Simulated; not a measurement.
**Geometry relaxation, with input and output: MoS₂ (part 1 of 2)**

The run: geometry relaxation of MoS₂ (slab, 6 atoms in the cell). Method and program: DFT PBE+D3(BJ), scalar-relativistic, plane waves, PAW, PAW set soft_1, no spin polarisation.

The input holds or restrains some coordinates. Forces given for the steps count only the free coordinates. Figures and captions count atoms from 1; the log counts them from 0 in places.

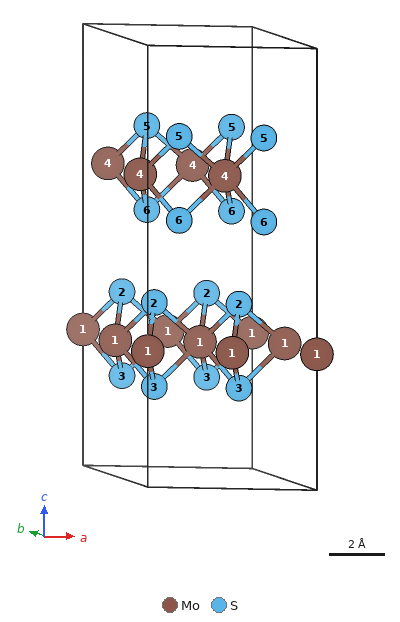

**Figure 1.** The starting structure (ball-and-stick view of the 2 × 2 repeat of the cell, with the vacuum cut short, seen slightly off an axis; atoms are numbered from 1 in the order of the input). An atom can appear more than once, as a periodic image.

The input:
```yaml
crystal:
  lattice:
    - [3.1540364383, 0.0, 0.0]
    - [-1.5770182191, 2.73147568, 0.0]
    - [0.0, 0.0, 23.7698264192]
  atoms:
    - { symbol: Mo, position: [0.0, 0.0, 0.2552533106] }
    - { symbol: S, position: [0.3333333333, 0.6666666667, 0.3210892251] }
    - { symbol: S, position: [0.3333333333, 0.6666666667, 0.1893156442] }
    - { symbol: Mo, position: [0.1666666667, 0.6666666667, 0.5218657033] }
    - { symbol: S, position: [0.5, 1.3333333333, 0.5878007438] }
    - { symbol: S, position: [0.5, 1.3333333333, 0.4560283991] }
basis:
  ecutwfc: 420
kpoints:
  mp_grid: { grid: [9, 9, 1] }
hamiltonian:
  xc: pbe
  pseudopotentials: { kind: paw, paw: { folder: soft_1 } }
  dispersion: d3bj
scf:
  occupations: { method: gaussian, width: 0.05 }
output:
  forces: true
  eigenvalues: true
relax:
  adjacent_minimum: "off"
  f_tol: 0.003
  max_steps: 20
  constraints: [{ site: 2 }, { sites: [0, 1, 3, 4, 5], fix: xy }]
efield:
  axis: 3
  dipole_correction: true
  ramp_width: 0.04
```

Run on 1 thread of Arm Neoverse V2, 24 GiB of memory available, shared host.

Command:
```bash
dft run input.yaml --threads 1 --pin off --max-ram 3072MiB --backend cpu --events-out ev --progress --plain --runs-dir out
```

What the program printed:
```
Engine: dft, aarch64-unknown-linux-gnu
Pseudopotentials: kind: paw
Pseudopotential: Mo, paw, valence charge 14, recommended cutoff 420 eV (normal), [file]
Pseudopotential: S, paw, valence charge 6, recommended cutoff 420 eV (normal), [file]
Functional definition: PBE
  parameter kappa = 0.804
  parameter beta = 0.06672455060314922
  exchange = pbe_x(kappa = kappa, mu = beta*pi^2/3)
  correlation = pbe_c(beta = beta)
Crystal: 6 atoms, lattice volume = 204.781 Å³
Basis set: ecut = 420 eV, 3943 PW (Γ), exchange–correlation on 48×48×320 points (8 copies of the dense FFT grid, shifted against one another)
Bands: 32, of which v1, the nominal top of the filled ones, is band 26 counted from 1 (25 counted from 0)
Symmetry: 1 space group operations
Space group: P1 (ITA 1), of the structure as read, at distance tolerance 5.9e-5 Å
k-points: 41 of 81 (time reversal used)
Non-local potential: Mo, projectors of the file, l = 0: 3, l = 1: 2, l = 2: 2, l = 3: 1
Non-local potential: S, projectors of the file, l = 0: 2, l = 1: 2, l = 2: 1
PAW form: soft (Blöchl's): semilocal exchange-correlation on the pseudo side does not see the compensation charge
PAW one-centre angular grid: Mo, 590 points (default); XC on 64 Gauss nodes
PAW one-centre angular grid: S, 110 points (default); XC on 64 Gauss nodes
Initial density: superposition of atomic densities (neutral atoms: chi_scale 0, normalization atom)
Initial wavefunctions: pseudopotential atomic-orbital guess
Functional: x = pbe(κ = 0.804, μ = 0.2195149727645171), c = pbe(β = 0.06672455060314922)
SCF iter   1: F=—  HF=-13530.719246 eV  |F-HF|=—  |Δ(HF+E_count)|=         —  Δρ=6.38e-2  dr2=1.27e1  ethr=3.10e-3  p=-0.000 e·Å  D=-1.45e-6 V/Å  ΔV_dip=0.00 eV  dr2_dipole=1.21e-5  V_vac-E_F(+/−)=5.14/5.14 eV  ⟨swp⟩=10.9  Hψ=8183  notcnv=0
efield: sawtooth ramp at fractional position 0.8686 (placed from the atoms, in the widest stretch of the axis that holds none; the zero of the levels goes with the place), width 0.0400; the density the first Hamiltonian is built on has a dipole p = -0.000 e·Å; the dipole correction subtracts the counter field D = -1.45e-6 V/Å, which shifts the + side's vacuum level by +0.00 eV against the − side's; the planar-averaged density in the ramp window peaks in size at 2.1e-6 e/Å³
preconditioner: auto → none  [insulator: Δε(μ)=1.449 eV  Ē_g=8.640 eV  σ=0.050 eV  W_gap=1.00  n_scr=16 (ndim 8)  ℏωp=15.6 eV  f_vac=0.457  D(μ)=0.00/eV (n_scr^D=0)  ε∞_Penn≈4.2]
SCF iter   2: F=—  HF=-13533.871365 eV  |F-HF|=—  |Δ(HF+E_count)|=    3.15e0  Δρ=9.13e-2  dr2=4.86e1  ethr=3.10e-3  p=0.003 e·Å  D=2.31e-3 V/Å  ΔV_dip=-0.05 eV  dr2_dipole=3.40e-3  V_vac-E_F(+/−)=7.52/7.57 eV  ⟨swp⟩=4.9  Hψ=3965  notcnv=0  defer=74  recentre
preconditioner: auto → LDOS  [metal: Δε(μ)=0.044 eV  Ē_g=7.147 eV  σ=0.050 eV  W_gap=0.40  n_scr=16 (ndim 8)  ℏωp=15.6 eV  f_vac=0.462  D(μ)=2.10/eV (n_scr^D=10)  β→1.0]
SCF iter   3: F=—  HF=-13528.482644 eV  |F-HF|=—  |Δ(HF+E_count)|=    5.39e0  Δρ=3.25e-2  dr2=3.48e0  ethr=3.10e-3  p=0.004 e·Å  D=3.66e-3 V/Å  ΔV_dip=-0.09 eV  dr2_dipole=2.96e-4  V_vac-E_F(+/−)=4.75/4.84 eV  ⟨swp⟩=4.4  Hψ=3761  notcnv=0  defer=61
SCF iter   4: F=—  HF=-13528.158514 eV  |F-HF|=—  |Δ(HF+E_count)|=   3.24e-1  Δρ=1.18e-2  dr2=3.53e0  ethr=3.10e-3  p=-0.024 e·Å  D=-2.08e-2 V/Å  ΔV_dip=0.49 eV  dr2_dipole=3.27e-2  V_vac-E_F(+/−)=6.16/5.67 eV  ⟨swp⟩=4.0  Hψ=3186  notcnv=0  defer=65
SCF iter   5: F=—  HF=-13527.871261 eV  |F-HF|=—  |Δ(HF+E_count)|=   2.87e-1  Δρ=6.09e-3  dr2=2.91e-1  ethr=3.10e-3  p=0.009 e·Å  D=7.65e-3 V/Å  ΔV_dip=-0.18 eV  dr2_dipole=3.24e-3  V_vac-E_F(+/−)=4.72/4.90 eV  ⟨swp⟩=4.1  Hψ=3232  notcnv=0  defer=63
SCF iter   6: F=—  HF=-13527.846009 eV  |F-HF|=—  |Δ(HF+E_count)|=   2.53e-2  Δρ=1.40e-3  dr2=1.46e-2  ethr=5.60e-4  p=-0.001 e·Å  D=-1.07e-3 V/Å  ΔV_dip=0.03 eV  dr2_dipole=4.94e-4  V_vac-E_F(+/−)=4.86/4.84 eV  ⟨swp⟩=3.3  Hψ=2015  notcnv=0  defer=61
SCF iter   7: F=—  HF=-13527.845100 eV  |F-HF|=—  |Δ(HF+E_count)|=   9.09e-4  Δρ=7.95e-4  dr2=5.11e-3  ethr=2.81e-5  p=0.008 e·Å  D=7.27e-3 V/Å  ΔV_dip=-0.17 eV  dr2_dipole=2.71e-3  V_vac-E_F(+/−)=4.82/4.99 eV  ⟨swp⟩=3.7  Hψ=2224  notcnv=0  defer=62
SCF iter   8: F=—  HF=-13527.844549 eV  |F-HF|=—  |Δ(HF+E_count)|=   5.51e-4  Δρ=4.16e-4  dr2=2.34e-4  ethr=9.82e-6  p=0.001 e·Å  D=1.19e-3 V/Å  ΔV_dip=-0.03 eV  dr2_dipole=2.48e-7  V_vac-E_F(+/−)=4.87/4.89 eV  ⟨swp⟩=2.2  Hψ=1713  notcnv=0  defer=64
SCF iter   9: F=—  HF=-13527.844757 eV  |F-HF|=—  |Δ(HF+E_count)|=   2.08e-4  Δρ=1.56e-4  dr2=9.63e-5  ethr=4.51e-7  p=0.001 e·Å  D=1.10e-3 V/Å  ΔV_dip=-0.03 eV  dr2_dipole=2.01e-6  V_vac-E_F(+/−)=4.86/4.88 eV  ⟨swp⟩=2.8  Hψ=2660  notcnv=0  defer=63
SCF iter  10: F=—  HF=-13527.844665 eV  |F-HF|=—  |Δ(HF+E_count)|=   9.19e-5  Δρ=1.00e-4  dr2=2.75e-5  ethr=1.85e-7  p=0.001 e·Å  D=1.11e-3 V/Å  ΔV_dip=-0.03 eV  dr2_dipole=6.65e-7  V_vac-E_F(+/−)=4.86/4.88 eV  ⟨swp⟩=2.1  Hψ=1787  notcnv=0  defer=63
SCF iter  11: F=—  HF=-13527.844667 eV  |F-HF|=—  |Δ(HF+E_count)|=   1.74e-6  Δρ=5.55e-5  dr2=4.89e-6  ethr=5.29e-8  p=0.001 e·Å  D=1.20e-3 V/Å  ΔV_dip=-0.03 eV  dr2_dipole=7.86e-8  V_vac-E_F(+/−)=4.86/4.88 eV  ⟨swp⟩=2.2  Hψ=1882  notcnv=0  defer=63
SCF iter  12: F=—  HF=-13527.844671 eV  |F-HF|=—  |Δ(HF+E_count)|=   4.55e-6  Δρ=3.24e-5  dr2=9.16e-7  ethr=9.40e-9  p=0.001 e·Å  D=1.18e-3 V/Å  ΔV_dip=-0.03 eV  dr2_dipole=6.60e-9  V_vac-E_F(+/−)=4.86/4.88 eV  ⟨swp⟩=2.2  Hψ=1853  notcnv=0  defer=63
SCF iter  13: F=—  HF=-13527.844674 eV  |F-HF|=—  |Δ(HF+E_count)|=   2.54e-6  Δρ=1.35e-5  dr2=1.67e-6  ethr=4.33e-10  p=0.001 e·Å  D=1.19e-3 V/Å  ΔV_dip=-0.03 eV  dr2_dipole=3.64e-8  V_vac-E_F(+/−)=4.86/4.88 eV  ⟨swp⟩=15.7  Hψ=7464  notcnv=0
SCF iter  14: F=-13527.844674 eV  HF=-13527.844674 eV  |F-HF|=1.52e-8  |Δ(HF+E_count)|=   3.31e-7  Δρ=4.00e-6  dr2=2.62e-8  ethr=4.33e-10  p=0.001 e·Å  D=1.16e-3 V/Å  ΔV_dip=-0.03 eV  dr2_dipole=2.13e-10  V_vac-E_F(+/−)=4.86/4.88 eV  ⟨swp⟩=4.1  Hψ=5390  notcnv=0
SCF 1 converged in 14 iterations: F = -13527.844674 eV  dr2 = 2.62e-8
  greatest PAW one-centre occupation: 0.999 electrons in one spin orbital (limit 2), on the Mo atom at site 3 (counted from 0), in its partial waves of l = 0
relax step   1: F+E_penalty+E_count = -13527.84467426 eV  Δ(F+E_penalty+E_count) = +0.000e0 eV  max|allowed force component| = 5.834e-2 eV/Å  Δτ_max = 0.0000 Å  (14 SCF iters, dr2 threshold 2.25e-7 eV, accepted)
Initial density: handed on by an earlier stage of this run
Initial wavefunctions: those handed on with the density
iter 1 solved again at ethr=4.67e-4 eV; its pass at ethr=3.10e-3 eV (dr2=2.43e-1 eV) is discarded
SCF iter   1: F=—  HF=-13527.895299 eV  |F-HF|=—  |Δ(HF+E_count)|=         —  Δρ=1.28e-2  dr2=2.45e-1  ethr=4.67e-4  p=0.001 e·Å  D=1.16e-3 V/Å  ΔV_dip=-0.03 eV  dr2_dipole=6.43e-3  V_vac-E_F(+/−)=4.78/4.81 eV  ⟨swp⟩=1.3  Hψ=6420  notcnv=0  defer=59
efield: sawtooth ramp at fractional position 0.8686 (handed on by an earlier solve), width 0.0400; the density the first Hamiltonian is built on has a dipole p = 0.001 e·Å; the dipole correction subtracts the counter field D = 1.16e-3 V/Å, which shifts the + side's vacuum level by -0.03 eV against the − side's; the planar-averaged density in the ramp window peaks in size at 3.7e-7 e/Å³
preconditioner: auto → none  [insulator: Δε(μ)=1.342 eV  Ē_g=7.785 eV  σ=0.050 eV  W_gap=1.00  n_scr=16 (ndim 8)  ℏωp=15.6 eV  f_vac=0.474  D(μ)=0.00/eV (n_scr^D=0)  ε∞_Penn≈5.0]
SCF iter   2: F=—  HF=-13527.938761 eV  |F-HF|=—  |Δ(HF+E_count)|=   4.35e-2  Δρ=7.38e-3  dr2=8.25e-1  ethr=4.67e-4  p=0.062 e·Å  D=5.44e-2 V/Å  ΔV_dip=-1.29 eV  dr2_dipole=1.89e-1  V_vac-E_F(+/−)=4.00/5.29 eV  ⟨swp⟩=4.3  Hψ=3649  notcnv=0  defer=54  recentre
SCF iter   3: F=—  HF=-13527.911044 eV  |F-HF|=—  |Δ(HF+E_count)|=   2.77e-2  Δρ=9.96e-3  dr2=5.42e-1  ethr=4.67e-4  p=-0.037 e·Å  D=-3.25e-2 V/Å  ΔV_dip=0.77 eV  dr2_dipole=1.18e-1  V_vac-E_F(+/−)=5.45/4.67 eV  ⟨swp⟩=4.0  Hψ=3602  notcnv=0  defer=61
SCF iter   4: F=—  HF=-13527.852802 eV  |F-HF|=—  |Δ(HF+E_count)|=   5.82e-2  Δρ=4.71e-3  dr2=2.54e-2  ethr=4.67e-4  p=0.009 e·Å  D=7.85e-3 V/Å  ΔV_dip=-0.19 eV  dr2_dipole=7.06e-4  V_vac-E_F(+/−)=4.68/4.86 eV  ⟨swp⟩=4.2  Hψ=3566  notcnv=0  defer=59
SCF iter   5: F=—  HF=-13527.851980 eV  |F-HF|=—  |Δ(HF+E_count)|=   8.22e-4  Δρ=2.00e-3  dr2=6.08e-3  ethr=4.88e-5  p=-0.001 e·Å  D=-5.37e-4 V/Å  ΔV_dip=0.01 eV  dr2_dipole=6.39e-4  V_vac-E_F(+/−)=4.78/4.77 eV  ⟨swp⟩=2.9  Hψ=2564  notcnv=0  defer=59
SCF iter   6: F=—  HF=-13527.852254 eV  |F-HF|=—  |Δ(HF+E_count)|=   2.74e-4  Δρ=1.25e-3  dr2=1.01e-2  ethr=1.17e-5  p=0.007 e·Å  D=6.36e-3 V/Å  ΔV_dip=-0.15 eV  dr2_dipole=1.65e-3  V_vac-E_F(+/−)=4.80/4.95 eV  ⟨swp⟩=2.7  Hψ=2046  notcnv=0  defer=59
SCF iter   7: F=—  HF=-13527.851345 eV  |F-HF|=—  |Δ(HF+E_count)|=   9.09e-4  Δρ=3.70e-4  dr2=2.80e-4  ethr=1.17e-5  p=0.002 e·Å  D=1.98e-3 V/Å  ΔV_dip=-0.05 eV  dr2_dipole=1.62e-5  V_vac-E_F(+/−)=4.80/4.85 eV  ⟨swp⟩=2.2  Hψ=1787  notcnv=0  defer=59
SCF iter   8: F=—  HF=-13527.851321 eV  |F-HF|=—  |Δ(HF+E_count)|=   2.41e-5  Δρ=1.85e-4  dr2=3.81e-5  ethr=5.38e-7  p=0.002 e·Å  D=1.64e-3 V/Å  ΔV_dip=-0.04 eV  dr2_dipole=7.83e-8  V_vac-E_F(+/−)=4.80/4.83 eV  ⟨swp⟩=2.1  Hψ=1964  notcnv=0  defer=59
SCF iter   9: F=—  HF=-13527.851182 eV  |F-HF|=—  |Δ(HF+E_count)|=   1.39e-4  Δρ=6.53e-5  dr2=1.70e-5  ethr=7.33e-8  p=0.002 e·Å  D=1.72e-3 V/Å  ΔV_dip=-0.04 eV  dr2_dipole=3.78e-7  V_vac-E_F(+/−)=4.79/4.83 eV  ⟨swp⟩=2.1  Hψ=2030  notcnv=0  defer=59
SCF iter  10: F=—  HF=-13527.851182 eV  |F-HF|=—  |Δ(HF+E_count)|=   3.71e-7  Δρ=4.82e-5  dr2=1.24e-5  ethr=3.26e-8  p=0.002 e·Å  D=1.72e-3 V/Å  ΔV_dip=-0.04 eV  dr2_dipole=5.17e-8  V_vac-E_F(+/−)=4.79/4.83 eV  ⟨swp⟩=2.2  Hψ=1904  notcnv=0  defer=59
SCF iter  11: F=—  HF=-13527.851181 eV  |F-HF|=—  |Δ(HF+E_count)|=   1.33e-6  Δρ=2.01e-5  dr2=1.35e-6  ethr=2.38e-8  p=0.002 e·Å  D=1.71e-3 V/Å  ΔV_dip=-0.04 eV  dr2_dipole=1.26e-8  V_vac-E_F(+/−)=4.79/4.83 eV  ⟨swp⟩=2.1  Hψ=1563  notcnv=0  defer=59
SCF iter  12: F=-13527.851180 eV  HF=-13527.851180 eV  |F-HF|=1.19e-7  |Δ(HF+E_count)|=   1.16e-7  Δρ=6.80e-6  dr2=1.45e-7  ethr=4.09e-10  p=0.002 e·Å  D=1.73e-3 V/Å  ΔV_dip=-0.04 eV  dr2_dipole=9.24e-9  V_vac-E_F(+/−)=4.79/4.83 eV  ⟨swp⟩=12.6  Hψ=7276  notcnv=0
SCF 2 converged in 12 iterations: F = -13527.851180 eV  dr2 = 1.45e-7
relax step   2: F+E_penalty+E_count = -13527.85118029 eV  Δ(F+E_penalty+E_count) = -6.506e-3 eV  max|allowed force component| = 9.570e-2 eV/Å  Δτ_max = 0.1950 Å  (12 SCF iters, dr2 threshold 2.13e-7 eV, accepted)
SCF iter   1: F=—  HF=-13527.851994 eV  |F-HF|=—  |Δ(HF+E_count)|=         —  Δρ=6.49e-4  dr2=6.41e-4  ethr=1.25e-5  p=0.002 e·Å  D=1.73e-3 V/Å  ΔV_dip=-0.04 eV  dr2_dipole=3.91e-6  V_vac-E_F(+/−)=4.80/4.84 eV  ⟨swp⟩=2.2  Hψ=2906  notcnv=0  defer=60
efield: sawtooth ramp at fractional position 0.8686 (handed on by an earlier solve), width 0.0400; the density the first Hamiltonian is built on has a dipole p = 0.002 e·Å; the dipole correction subtracts the counter field D = 1.73e-3 V/Å, which shifts the + side's vacuum level by -0.04 eV against the − side's; the planar-averaged density in the ramp window peaks in size at 5.3e-7 e/Å³
preconditioner: auto → none  [insulator: Δε(μ)=1.290 eV  Ē_g=7.778 eV  σ=0.050 eV  W_gap=1.00  n_scr=16 (ndim 8)  ℏωp=15.6 eV  f_vac=0.472  D(μ)=0.00/eV (n_scr^D=0)  ε∞_Penn≈5.0]
SCF iter   2: F=—  HF=-13527.852038 eV  |F-HF|=—  |Δ(HF+E_count)|=   4.37e-5  Δρ=3.83e-4  dr2=1.93e-3  ethr=1.23e-6  p=0.000 e·Å  D=4.13e-4 V/Å  ΔV_dip=-0.01 eV  dr2_dipole=9.21e-5  V_vac-E_F(+/−)=4.82/4.83 eV  ⟨swp⟩=2.5  Hψ=2567  notcnv=0  defer=60
SCF iter   3: F=—  HF=-13527.852244 eV  |F-HF|=—  |Δ(HF+E_count)|=   2.07e-4  Δρ=5.15e-4  dr2=4.32e-3  ethr=1.23e-6  p=0.004 e·Å  D=3.39e-3 V/Å  ΔV_dip=-0.08 eV  dr2_dipole=2.55e-4  V_vac-E_F(+/−)=4.76/4.84 eV  ⟨swp⟩=2.6  Hψ=2243  notcnv=0  defer=60  recentre
SCF iter   4: F=—  HF=-13527.851870 eV  |F-HF|=—  |Δ(HF+E_count)|=   3.75e-4  Δρ=1.88e-4  dr2=2.00e-4  ethr=1.23e-6  p=0.001 e·Å  D=1.22e-3 V/Å  ΔV_dip=-0.03 eV  dr2_dipole=1.37e-5  V_vac-E_F(+/−)=4.81/4.84 eV  ⟨swp⟩=2.0  Hψ=1800  notcnv=0  defer=60
SCF iter   5: F=—  HF=-13527.851728 eV  |F-HF|=—  |Δ(HF+E_count)|=   1.42e-4  Δρ=9.10e-5  dr2=1.08e-5  ethr=3.84e-7  p=0.002 e·Å  D=1.79e-3 V/Å  ΔV_dip=-0.04 eV  dr2_dipole=1.45e-6  V_vac-E_F(+/−)=4.80/4.84 eV  ⟨swp⟩=2.0  Hψ=1657  notcnv=0  defer=60
SCF iter   6: F=—  HF=-13527.851731 eV  |F-HF|=—  |Δ(HF+E_count)|=   3.26e-6  Δρ=5.71e-5  dr2=3.97e-5  ethr=2.07e-8  p=0.001 e·Å  D=1.21e-3 V/Å  ΔV_dip=-0.03 eV  dr2_dipole=1.76e-5  V_vac-E_F(+/−)=4.80/4.83 eV  ⟨swp⟩=2.9  Hψ=2486  notcnv=0  defer=60
iter 7 did not close the SCF: its close was put off until two iterations running show no level that it waits for move by more than its bar (scf_convergence_deferred on its scf_iter line)
SCF iter   7: F=-13527.851727 eV  HF=-13527.851727 eV  |F-HF|=1.99e-7  |Δ(HF+E_count)|=   4.59e-6  Δρ=1.58e-5  dr2=3.91e-7  ethr=1.10e-9  p=0.002 e·Å  D=1.68e-3 V/Å  ΔV_dip=-0.04 eV  dr2_dipole=8.14e-9  V_vac-E_F(+/−)=4.80/4.84 eV  ⟨swp⟩=10.9  Hψ=7587  notcnv=0
SCF iter   8: F=-13527.851726 eV  HF=-13527.851727 eV  |F-HF|=4.52e-7  |Δ(HF+E_count)|=   4.98e-8  Δρ=9.88e-6  dr2=5.06e-7  ethr=7.52e-10  p=0.002 e·Å  D=1.69e-3 V/Å  ΔV_dip=-0.04 eV  dr2_dipole=7.87e-10  V_vac-E_F(+/−)=4.80/4.84 eV  ⟨swp⟩=3.1  Hψ=5107  notcnv=0
SCF 3 converged in 8 iterations: F = -13527.851726 eV  dr2 = 5.06e-7
relax step   3: F+E_penalty+E_count = -13527.85172637 eV  Δ(F+E_penalty+E_count) = -5.461e-4 eV  max|allowed force component| = 1.542e-2 eV/Å  Δτ_max = 0.0105 Å  (8 SCF iters, dr2 threshold 5.72e-7 eV, accepted)
```
